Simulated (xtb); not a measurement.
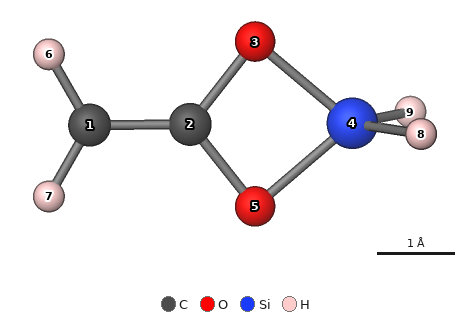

Figure 1. The input geometry (ball-and-stick view, seen on its broad side; atoms are numbered from 1 in the order of the input). Bond lengths as drawn: C–C 1.32 Å, C–H 1.08 Å, C–O 1.38 Å, H–Si 1.48 Å and O–Si 1.68 Å.

## Geometry relaxation of C2H4O2Si (part 1 of 3)

C2H4O2Si, SMILES C=C1O[SiH2]O1, computed with GFN2-xTB (xtb 6.7.1).

The geometry comes from this level: PBE0-D4/def2-TZVP.

**What the program printed**
```
* xtb version 6.7.1
   ID    Z sym.   atoms
    1    6 C      1, 2
    2    8 O      3, 5
    3   14 Si     4
    4    1 H      6-9

           -------------------------------------------------
          |                Calculation Setup                |
           -------------------------------------------------

          program call               : xtb --input detailed.inp --gfn 2 --ohess vtight --parallel 1 -- geom.xyz
          coordinate file            : geom.xyz
          omp threads                :                     1

           -------------------------------------------------
          |                 G F N 2 - x T B                 |
           -------------------------------------------------

      * Hamiltonian:
        H0-scaling (s, p, d)           1.850000    2.230000    2.230000
        zeta-weighting                 0.500000
      * Dispersion:
        s8                             2.700000
        a1                             0.520000
        a2                             5.000000
        s9                             5.000000
      * Repulsion:
        kExp                           1.500000    1.000000
        rExp                           1.000000
      * Coulomb:
        alpha                          2.000000
        third order                    shell-resolved
        anisotropic                    true
        a3                             3.000000
        a5                             4.000000
        cn-shift                       1.200000
        cn-exp                         4.000000
        max-rad                        5.000000

          ...................................................
          :                      SETUP                      :
          :.................................................:
          :  # basis functions                  30          :
          :  # atomic orbitals                  29          :
          :  # shells                           15          :
          :  # electrons                        28          :
          :  max. iterations                   250          :
          :  Hamiltonian                  GFN2-xTB          :
          :  restarted?                      false          :
          :  GBSA solvation                  false          :
          :  PC potential                    false          :
          :  electronic temp.          300.0000000     K    :
          :  accuracy                    1.0000000          :
          :  -> integral cutoff          0.2500000E+02      :
          :  -> integral neglect         0.1000000E-07      :
          :  -> SCF convergence          0.1000000E-05 Eh   :
          :  -> wf. convergence          0.1000000E-03 e    :
          :  Broyden damping             0.4000000          :
          :  net charge                          0          :
          :  unpaired electrons                  0          :
          ...................................................

 iter      E             dE          RMSdq      gap      omega  full diag
   1    -16.2517185 -0.162517E+02  0.849E+00    5.76       0.0  T
   2    -16.3613405 -0.109622E+00  0.442E+00    4.00       1.0  T
   3    -16.3560232  0.531731E-02  0.270E+00    5.14       1.0  T
   4    -16.3743361 -0.183130E-01  0.128E+00    4.41       1.0  T
   5    -16.3767554 -0.241928E-02  0.460E-01    4.43       1.0  T
   6    -16.3767218  0.336338E-04  0.256E-01    4.58       1.0  T
   7    -16.3770161 -0.294357E-03  0.792E-02    4.49       1.0  T
   8    -16.3770108  0.537463E-05  0.398E-02    4.51       1.0  T
   9    -16.3770187 -0.791202E-05  0.695E-03    4.50       4.8  T
  10    -16.3770184  0.318114E-06  0.804E-03    4.50       4.1  T
  11    -16.3770186 -0.286543E-06  0.270E-03    4.50      12.3  T
  12    -16.3770187 -0.432907E-07  0.181E-04    4.50     184.7  T
  13    -16.3770187 -0.151370E-09  0.672E-05    4.50     496.4  T

   *** convergence criteria satisfied after 13 iterations ***

         #    Occupation            Energy/Eh            Energy/eV
      -------------------------------------------------------------
         1        2.0000           -0.8177897             -22.2532
       ...           ...                  ...                  ...
         8        2.0000           -0.5177870             -14.0897
         9        2.0000           -0.4810747             -13.0907
        10        2.0000           -0.4734623             -12.8836
        11        2.0000           -0.4733410             -12.8803
        12        2.0000           -0.4640933             -12.6286
        13        2.0000           -0.4571419             -12.4395
        14        2.0000           -0.3921242             -10.6702 (HOMO)
        15                         -0.2268019              -6.1716 (LUMO)
        16                         -0.1929092              -5.2493
        17                         -0.1855692              -5.0496
        18                         -0.1136002              -3.0912
        19                         -0.0644480              -1.7537
       ...                                ...                  ...
        29                          0.6776021              18.4385
      -------------------------------------------------------------
                  HL-Gap            0.1653223 Eh            4.4986 eV
             Fermi-level           -0.3094630 Eh           -8.4209 eV

 SCC (total)                   0 d,  0 h,  0 min,  0.007 sec
 SCC setup                      ...        0 min,  0.000 sec (  1.136%)
 Dispersion                     ...        0 min,  0.000 sec (  0.697%)
 classical contributions        ...        0 min,  0.000 sec (  0.223%)
 integral evaluation            ...        0 min,  0.001 sec ( 15.888%)
 iterations                     ...        0 min,  0.004 sec ( 53.453%)
 molecular gradient             ...        0 min,  0.002 sec ( 27.086%)
 printout                       ...        0 min,  0.000 sec (  1.342%)

         :::::::::::::::::::::::::::::::::::::::::::::::::::::
         ::                     SUMMARY                     ::
         :::::::::::::::::::::::::::::::::::::::::::::::::::::
         :: total energy             -16.233258386157 Eh    ::
         :: gradient norm              0.033709164393 Eh/a0 ::
         :: HOMO-LUMO gap              4.498648166489 eV    ::
         ::.................................................::
         :: SCC energy               -16.377018443102 Eh    ::
         :: -> isotropic ES            0.064256032477 Eh    ::
         :: -> anisotropic ES         -0.000679706870 Eh    ::
         :: -> anisotropic XC         -0.001419769529 Eh    ::
         :: -> dispersion             -0.004910178495 Eh    ::
         :: repulsion energy           0.143760056945 Eh    ::
         :: add. restraining           0.000000000000 Eh    ::
         :: total charge              -0.000000000000 e     ::
         :::::::::::::::::::::::::::::::::::::::::::::::::::::

      -----------------------------------------------------------
     |                   =====================                   |
     |                        A N C O P T                        |
     |                   =====================                   |
     |               Approximate Normal Coordinate               |
     |                Rational Function Optimizer                |
      -----------------------------------------------------------
      -----------------------------------------------------------
     |                   =====================                   |
     |                        A N C O P T                        |
     |                   =====================                   |
     |               Approximate Normal Coordinate               |
     |                Rational Function Optimizer                |
      -----------------------------------------------------------

          ...................................................
          :                      SETUP                      :
          :.................................................:
          :   optimization level         verytight          :
          :   max. optcycles                   200          :
          :   ANC micro-cycles                  20          :
          :   degrees of freedom                21          :
          :.................................................:
          :   RF solver                   davidson          :
          :   write xtbopt.log                true          :
          :   linear?                        false          :
          :   energy convergence         0.1000000E-06 Eh   :
          :   grad. convergence          0.2000000E-03 Eh/α :
          :   maxmium RF displ.          1.0000000          :
          :   Hlow (freq-cutoff)         0.1000000E-01      :
          :   Hmax (freq-cutoff)         5.0000000          :
          :   S6 in model hess.         20.0000000          :
          ...................................................

generating ANC from exact Hessian ...
Using Lindh-Hessian (1995)
 Shifting diagonal of input Hessian by    0.0000000000000000
 Lowest  eigenvalues of input Hessian
    0.000000    0.000000    0.000000    0.000000    0.000000    0.000000
    0.010077    0.015213    0.029653    0.033463    0.049329    0.051536
    0.084259    0.094580    0.117955    0.230605    0.239061    0.251352
 Highest eigenvalues
    1.017009    1.205979    1.274171    1.612580    1.823578    2.201468

........................................................................
.............................. CYCLE    1 ..............................
........................................................................

 iter      E             dE          RMSdq      gap      omega  full diag
   1    -16.3770187 -0.163770E+02  0.139E-05    4.50       0.0  T
   2    -16.3770187 -0.341061E-12  0.849E-06    4.50    3924.5  T
   3    -16.3770187 -0.888178E-13  0.437E-06    4.50    7625.4  T
     SCC iter.                  ...        0 min,  0.001 sec
     gradient                   ...        0 min,  0.002 sec
 * total energy  :   -16.2332584 Eh     change       -0.2223643E-10 Eh
   gradient norm :     0.0337091 Eh/α   predicted     0.0000000E+00 (-100.00%)
   displ. norm   :     0.1852704 α      lambda       -0.3044937E-02
   maximum displ.:     0.1724078 α      in ANC's #4, #10, #14, ...

........................................................................
.............................. CYCLE    2 ..............................
........................................................................

 iter      E             dE          RMSdq      gap      omega  full diag
   1    -16.3873503 -0.163874E+02  0.642E-01    4.45       0.0  T
   2    -16.3873886 -0.383326E-04  0.439E-01    4.40       1.0  T
   3    -16.3871622  0.226449E-03  0.202E-01    4.46       1.0  T
   4    -16.3874211 -0.258864E-03  0.504E-02    4.41       1.0  T
   5    -16.3874226 -0.150815E-05  0.220E-02    4.41       1.5  T
   6    -16.3874227 -0.855822E-07  0.154E-02    4.41       2.2  T
   7    -16.3874230 -0.390494E-06  0.171E-03    4.41      19.5  T
   8    -16.3874230 -0.775003E-09  0.570E-04    4.41      58.5  T
   9    -16.3874230 -0.158071E-09  0.145E-04    4.41     230.0  T
     SCC iter.                  ...        0 min,  0.002 sec
     gradient                   ...        0 min,  0.002 sec
 * total energy  :   -16.2351897 Eh     change       -0.1931327E-02 Eh
   gradient norm :     0.0107175 Eh/α   predicted    -0.1574728E-02 ( -18.46%)
   displ. norm   :     0.0636441 α      lambda       -0.3454163E-03
   maximum displ.:     0.0566113 α      in ANC's #4, #10, #14, ...

........................................................................
.............................. CYCLE    3 ..............................
........................................................................

 iter      E             dE          RMSdq      gap      omega  full diag
   1    -16.3903542 -0.163904E+02  0.224E-01    4.37       0.0  T
   2    -16.3903621 -0.786124E-05  0.154E-01    4.35       1.0  T
   3    -16.3903319  0.301381E-04  0.848E-02    4.37       1.0  T
   4    -16.3903697 -0.377616E-04  0.186E-02    4.35       1.8  T
   5    -16.3903699 -0.232392E-06  0.817E-03    4.35       4.1  T
   6    -16.3903699 -0.977905E-08  0.602E-03    4.35       5.5  T
   7    -16.3903700 -0.550848E-07  0.898E-04    4.35      37.1  T
   8    -16.3903700 -0.490832E-09  0.334E-04    4.35      99.8  T
     SCC iter.                  ...        0 min,  0.002 sec
     gradient                   ...        0 min,  0.002 sec
 * total energy  :   -16.2353735 Eh     change       -0.1838118E-03 Eh
   gradient norm :     0.0024048 Eh/α   predicted    -0.1734071E-03 (  -5.66%)
   displ. norm   :     0.0096589 α      lambda       -0.8082143E-05
   maximum displ.:     0.0085103 α      in ANC's #4, #9, #16, ...

........................................................................
.............................. CYCLE    4 ..............................
........................................................................

 iter      E             dE          RMSdq      gap      omega  full diag
   1    -16.3901732 -0.163902E+02  0.373E-02    4.34       0.0  T
   2    -16.3901734 -0.180219E-06  0.263E-02    4.34       1.3  T
   3    -16.3901725  0.890971E-06  0.141E-02    4.34       2.4  T
   4    -16.3901736 -0.110573E-05  0.278E-03    4.34      12.0  T
   5    -16.3901736 -0.363021E-08  0.125E-03    4.34      26.7  T
   6    -16.3901736 -0.252633E-10  0.736E-04    4.34      45.3  T
   7    -16.3901736 -0.105868E-08  0.160E-04    4.34     208.3  T
     SCC iter.                  ...        0 min,  0.002 sec
     gradient                   ...        0 min,  0.002 sec
 * total energy  :   -16.2353788 Eh     change       -0.5225524E-05 Eh
   gradient norm :     0.0013662 Eh/α   predicted    -0.4042354E-05 ( -22.64%)
   displ. norm   :     0.0038624 α      lambda       -0.2377076E-05
   maximum displ.:     0.0026986 α      in ANC's #9, #19, #16, ...

........................................................................
.............................. CYCLE    5 ..............................
........................................................................
```

Cost: the xtb run behind this (9 atoms in its input) took 0.38 s on one thread of Intel Xeon Platinum 8259CL (Skylake/Cascade Lake). Launch command: `xtb --input detailed.inp --gfn 2 --ohess vtight --parallel 1 -- geom.xyz > run.log`. The host was shared with other jobs, which can slow a run.
